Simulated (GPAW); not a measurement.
# Collinear magnetic orders of 1 ML Fe on Ta(110), 3 substrate layers with GPAW

Does 1 ML Fe on Ta(110), 3 substrate layers prefer parallel or opposed moments, or none?

Calculated with GPAW 26.7.0; PBE; plane waves with GPAW's PAW setups, scalar-relativistic.

**1. The starting structure**

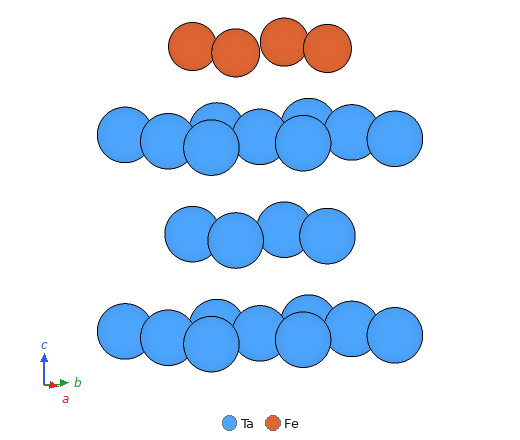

Start, viewed from the side, with the c axis up; tantalum blue, iron orange. 2×2×1 cells are drawn. Some periodic images of atoms are drawn too.

The cell holds 4 atoms: 3 Ta and 1 Fe. Its edges and angles: a = 2.860 Å, b = 2.860 Å, c = 20.794 Å, α = 90.0°, β = 90.0°, γ = 109.5°. pseudomorphic film on the substrate's lattice, hard-sphere layer spacings, unrelaxed, 14 A of vacuum. Vacuum lies along c.

As a file:

```
Ta Fe
1.0
     1.65128   -2.33526    0.00000
     1.65128    2.33526    0.00000
     0.00000    0.00000   20.79412
Ta Fe
3 1
Direct
  0.00000 0.00000 0.33663
  0.50000 0.50000 0.44894
  0.00000 0.00000 0.56124
  0.50000 0.50000 0.66337
```

**2. Order 1, typed as ferro +**

The parallel start comes first: it fits the smallest cell, keeps the most symmetry and shows whether parallel moments form.

order1.py reads:

```python
import json
import numpy as np
from ase import Atoms
from ase.parallel import paropen, parprint
from gpaw import GPAW

atoms = Atoms(['Ta', 'Ta', 'Ta', 'Fe'],
    cell=[[1.65128, -2.335263, 0.0],
         [1.65128, 2.335263, 0.0],
         [0.0, 0.0, 20.794118]],
    scaled_positions=[[0.0, 0.0, 0.336634],
         [0.5, 0.5, 0.448938],
         [0.0, 0.0, 0.561242],
         [0.5, 0.5, 0.663366]],
    pbc=True,
    magmoms=[0.0, 0.0, 0.0, 2.8])
atoms.calc = GPAW(mode={'name': 'pw', 'ecut': 500},
    xc='PBE',
    kpts={'size': (12, 12, 1), 'gamma': True},
    occupations={'name': 'fermi-dirac', 'width': 0.05},
    convergence={'density': 1e-05, 'energy': 1e-05},
    maxiter=250,
    symmetry={'tolerance': 1e-4},
    txt='order1.txt')
e = atoms.get_potential_energy(force_consistent=True)
res = {'free_energy': e, 'energy_sigma0': atoms.get_potential_energy(), 'fermi_energy': atoms.calc.get_fermi_level()}
res['moments'] = atoms.get_magnetic_moments().tolist()
res['total'] = atoms.get_magnetic_moment()
parprint('site moments (muB):', np.round(res['moments'], 3))
parprint(f"total moment: {res['total']:.3f} muB")
parprint(f'free energy: {e:.6f} eV')
atoms.calc.write('order1.gpw')
with paropen('results.json', 'w') as f:
    json.dump(res, f)
```

Command:

```
$ OMP_NUM_THREADS=1 mpirun -n 4 gpaw python order1.py > order1.log
```

Numbers of over 12 decimals in the logs are rounded to 6 here.

Output:

```text
site moments (muB): [-0.015 -0.02  -0.197  2.575]
total moment: 2.249 muB
free energy: -36.161037 eV

--- order1.txt ---
Input parameters:
  mode=PW(ecut=500),
  convergence={'density': 1e-05, 'energy': 1e-05},
  kpts=MonkhorstPack(size=(12, 12, 1), gamma=True),
  maxiter=250,
  occupations=Occupations(name='fermi-dirac', width=0.05),
  symmetry=Symmetry(tolerance=0.0001),
  xc=XC(name='PBE')

Diagonalizing LCAO Hamiltonian
Converting LCAO to pw mode

           Fe

       Ta

           Ta

       Ta

Atoms  # Å, Bohr magnetons
|   | symbol |        x |        y |         z |    initial magnetic moments |
|---|--------|----------|----------|-----------|-----------------------------|
| 0 |     Ta | 0.000000 | 0.000000 |  7.000007 | ( 0.0000,  0.0000,  0.0000) |
| 1 |     Ta | 1.651280 | 0.000000 |  9.335270 | ( 0.0000,  0.0000,  0.0000) |
| 2 |     Ta | 0.000000 | 0.000000 | 11.670532 | ( 0.0000,  0.0000,  0.0000) |
| 3 |     Fe | 1.651280 | 0.000000 | 13.794111 | ( 0.0000,  0.0000,  2.8000) |

Unit cell  # Å
| periodic |        x |         y |         z |   lengths |     angles |
|----------|----------|-----------|-----------|-----------|------------|
|      yes | 1.651280 | -2.335263 |  0.000000 |  2.860101 |  90.000000 |
|      yes | 1.651280 |  2.335263 |  0.000000 |  2.860101 |  90.000000 |
|      yes | 0.000000 |  0.000000 | 20.794118 | 20.794118 | 109.471231 |

Number of symmetries: 4

BZ-sampling:
  Number of BZ points: 144
  Number of IBZ points: 43

  Monkhorst-Pack size: [12, 12, 1]
  Monkhorst-Pack shift: [0.041667, 0.041667, 0.0]

K-points  # in reciprocal-cell coordinates
|     |                                coordinates |     weight |
|-----|--------------------------------------------|------------|
|   0 | ( -0.00000000,  -0.00000000,   0.00000000) | 0.00694444 |
|   1 | (  0.08333333,  -0.08333333,   0.00000000) | 0.01388889 |
|   2 | (  0.08333333,  -0.00000000,   0.00000000) | 0.02777778 |
|   3 | (  0.08333333,   0.08333333,   0.00000000) | 0.01388889 |
|   4 | (  0.16666667,  -0.16666667,   0.00000000) | 0.01388889 |
|   5 | (  0.16666667,  -0.08333333,   0.00000000) | 0.02777778 |
|   6 | (  0.16666667,  -0.00000000,   0.00000000) | 0.02777778 |
|   7 | (  0.16666667,   0.08333333,   0.00000000) | 0.02777778 |
|   8 | (  0.16666667,   0.16666667,   0.00000000) | 0.01388889 |
|   9 | (  0.25000000,  -0.25000000,   0.00000000) | 0.01388889 |
| ... |                                            |            |
|  42 | (  0.50000000,   0.50000000,   0.00000000) | 0.00694444 |

Plane wave coefficients: 4098
Cutoff: 500.0 eV

Spin-components: 2 (collinear spins)
Bands:           34
Projectors:      24
Spin-degeneracy: 1
Datatype:        complex128

Parallelization:
  kpt:    4
  domain: 1
  band:   1

Density:
  Valence electrons: 47.0
  Components: 2
  Grid points: [ 15  15 108]
  Charge: 0.0  # |e|

Potential:
  Grid points: [ 15  15 108]

species:
  Ta:
    name:    Tantalum
    Z:       73.0
    valence: 13
    core:    60
    charge:  0.0  # [|e|]
    compensation charges:
      type: gauss
      rc: 0.42  # [Å]
      lmax: 2
    cutoffs:
      filter: 2.36  # [Å]
      core: 3.45  # [Å]
    projectors
    | kind |    occ | energy [eV] | rcut [Å] |
    |------|--------|-------------|----------|
    |   5s |  2.000 |     -72.790 |    1.365 |
    |   6s |  2.000 |      -5.429 |    1.365 |
    |   5p |  6.000 |     -39.427 |    1.349 |
    |   6p |  0.000 |      -1.396 |    1.349 |
    |   5d |  3.000 |      -3.603 |    1.307 |
    |    d |        |      23.609 |    1.307 |

    Using partial waves for Ta as LCAO basis

  Fe:
    name:    Iron
    Z:       26.0
    valence: 8
    core:    18
    charge:  0.0  # [|e|]
    compensation charges:
      type: gauss
      rc: 0.33  # [Å]
      lmax: 2
    cutoffs:
      filter: 2.06  # [Å]
      core: 2.67  # [Å]
    projectors
    | kind |    occ | energy [eV] | rcut [Å] |
    |------|--------|-------------|----------|
    |   4s |  2.000 |      -5.291 |    1.164 |
    |   4p |  0.000 |      -1.326 |    1.058 |
    |   3d |  6.000 |      -7.505 |    1.058 |
    |    s |        |      21.920 |    1.164 |
    |    p |        |      25.885 |    1.058 |
    |    d |        |      19.706 |    1.058 |

    Using partial waves for Fe as LCAO basis

Reference energy: -1307136.778803  # eV

eigensolver:
  PPCG
  Converge bands: occupied
  niter=2

density mixing:
  MSR1-Mixer
  Pratt-step length: 0.05
  Maximum mixing coefficient: 0.75
  Old densities: 10
  SVD Regularization: 0.005
  Good broyden scale: 1.0
  Trust region scale: 1.0
  Backstep threshold: 4.0
  History deletion threshold: 6.0
  Fourier metric: weight=20.0, sigma=0.015

occupation numbers:
  Fermi-Dirac:
    width: 0.0500  # eV

poisson solver:
  ecut: 4000.0  # eV

xc functional:
  name: PBE with 2 nearest neighbor stencil

convergence criteria:
- Maximum integral of absolute [dens]ity change: 1e-05 electrons / valence electron
- Maximum [total energy] change in last 3 cyles: 1e-05 eV / valence electron
- Maximum integral of absolute [eigenst]ate change: 4e-08 eV^2 / valence electron
maximum number of iterations: 250

SCF iterations
|iter     |      energy | eigst |  dens |  magmom |
|---------|-------------|-------|-------|---------|
|iter:   1|       0s |  -37.970492 | +0.13 |       |  +2.8050|
|iter:   2|       4s |  -39.331937 | -1.00 | -0.99 |  +2.7725|
|iter:   3|       9s |  -37.088827 | -1.55 | -0.89 |  +2.7885|
|iter:   4|      13s |  -36.674510 | -1.91 | -1.05 |  +2.7569|
|iter:   5|      18s |  -36.408824 | -1.84 | -1.16 |  +2.7156|
|iter:   6|      22s |  -36.313313 | -1.82 | -1.23 |  +2.6541|
|iter:   7|      26s |  -36.174690 | -1.96 | -1.24 |  +2.6139|
|iter:   8|      31s |  -36.108838 | -2.42 | -1.41 |  +2.5636|
|iter:   9|      35s |  -36.097951 | -2.38 | -1.54 |  +2.4940|
|iter:  10|      39s |  -36.112572 | -2.87 | -1.77 |  +2.4383|
|iter:  11|      44s |  -36.130496 | -3.17 | -1.92 |  +2.3561|
|iter:  12|      48s |  -36.135219 | -3.68 | -2.24 |  +2.3140|
|iter:  13|      53s |  -36.137148 | -4.15 | -2.51 |  +2.2851|
|iter:  14|      57s |  -36.138143 | -4.44 | -2.61 |  +2.2675|
|iter:  15|      61s |  -36.138068 | -4.66 | -2.81 |  +2.2571|
|iter:  16|      66s |  -36.138152c| -4.88 | -3.01 |  +2.2520|
|iter:  17|      70s |  -36.138146c| -5.47 | -3.32 |  +2.2511|
|iter:  18|      75s |  -36.138141c| -6.05 | -3.75 |  +2.2505|
|iter:  19|      79s |  -36.138139c| -6.74 | -3.89 |  +2.2506|
|iter:  20|      84s |  -36.138154c| -7.01 | -3.97 |  +2.2503|
|iter:  21|      88s |  -36.138149c| -7.30 | -4.05 |  +2.2501|
|iter:  22|      92s |  -36.138149c| -7.61c| -4.50 |  +2.2497|
|iter:  23|      94s |  -36.138154c| -7.67c| -4.59 |  +2.2495|
|iter:  24|      96s |  -36.138152c| -7.86c| -4.71 |  +2.2494|
|iter:  25|      99s |  -36.138153c| -8.58c| -5.18c|  +2.2493|

Converged in 25 steps
Energy contributions relative to reference atoms: (reference = -1307136.778803)

Energy contributions:
  Kinetic:          16.524725
  Coulomb:         -18.805601
  Zero:             -0.739696
  External:          0.000000
  Xc:              -33.094697
  Entropy:          -0.045767
  Spinorbit:         0.000000
  ----------------------------
  Free energy:     -36.161037
  Extrapolated:    -36.138153

dipole moment: (-23.734258, 0.000000, 0.068456)  # |e|*Ang

Total magnetic moment: (0.000000, 0.000000, 2.249337)

Local magnetic moments
|        x |        y |         z |
|----------|----------|-----------|
| 0.000000 | 0.000000 | -0.015464 |  # Ta   0
| 0.000000 | 0.000000 | -0.019601 |  # Ta   1
| 0.000000 | 0.000000 | -0.196828 |  # Ta   2
| 0.000000 | 0.000000 |  2.575169 |  # Fe   3

Fermi level: 2.329
Eigenvalues  # (at kpt = [-0.000, -0.000, 0.000])
| band index |      eig [eV] | occ [0-1] |      eig [eV] | occ [0-1] |
|------------|---------------|-----------|---------------|-----------|
|          0 |       -65.050 |     1.000 |       -65.056 |     1.000 |
|        ... |               |           |               |           |
|         15 |        -1.933 |     1.000 |        -1.589 |     1.000 |
|         16 |        -0.325 |     1.000 |         0.834 |     1.000 |
|         17 |         0.275 |     1.000 |         1.365 |     1.000 |
|         18 |         0.535 |     1.000 |         1.871 |     1.000 |
|         19 |         0.566 |     1.000 |         2.096 |     0.991 |
|         20 |         0.576 |     1.000 |         2.269 |     0.767 |
|         21 |         0.989 |     1.000 |         2.415 |     0.150 |
|         22 |         1.679 |     1.000 |         2.627 |     0.003 |
|         23 |         1.970 |     0.999 |         2.629 |     0.002 |
|         24 |         2.569 |     0.008 |         2.676 |     0.001 |
|         25 |         2.679 |     0.001 |         3.386 |     0.000 |
|         26 |         2.889 |     0.000 |         3.506 |     0.000 |
|         27 |         3.382 |     0.000 |         3.636 |     0.000 |
|         28 |         3.763 |     0.000 |         3.847 |     0.000 |
|         29 |         5.576 |     0.000 |         5.549 |     0.000 |
|        ... |               |           |               |           |
|         33 |         6.241 |     0.000 |         6.181 |     0.000 |

No gap
No difference between direct/indirect transitions
```

The job ended after 1.8 min (4 MPI ranks of Arm Neoverse V1, shared host; peak memory 1.1 GiB; 7.2 min of CPU time).

Spin moment in the augmentation sphere by atom:

| atom | spin moment in the augmentation sphere (μB) |
| --- | --- |
| Ta1 | -0.02 |
| Ta2 | -0.02 |
| Ta3 | -0.20 |
| Fe4 | 2.58 |

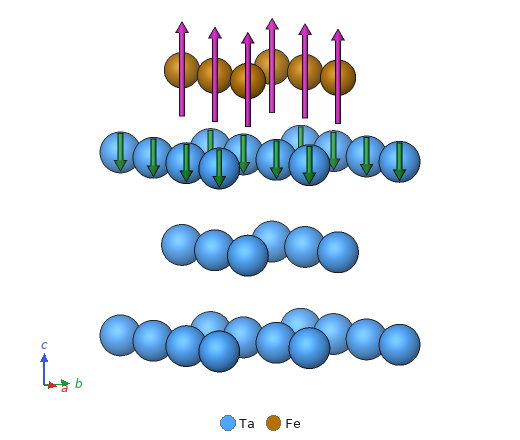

Spin moment in the augmentation sphere as arrows, the longest 2.58 μB. Up and down stand for the sign. Arrows give size and sign along the axis of quantisation, drawn up and down the page. Each arrow also spans its atom, so small moments look longer than they are. The two directions have two colours. 3×2×1 cells are drawn. Some periodic images of atoms are drawn too.

This step gave:

```
magnetization : 2.249 μB
final state   : ferromagnetic
```

After 25 cycles the largest moment stands at 2.58 μB.

(Part 1 of 2 ends here.)

[Logs and program files are shortened in this print: banners, set-up blocks, solver, clock and traceback lines can be left out without a mark of their own.]

[Logs are printed without paths, hosts, clocks, repeated set-up lines and the standing remarks that a program may print on its own settings, such as how far it seeks lower states.]

[Hosts, paths, dates, database ids (printed as entryN), source tags and the programs' standing remarks are cut or masked in the printed files.]

[Where a cell is said to come from a database of computed structures, the database is the Materials Project.]
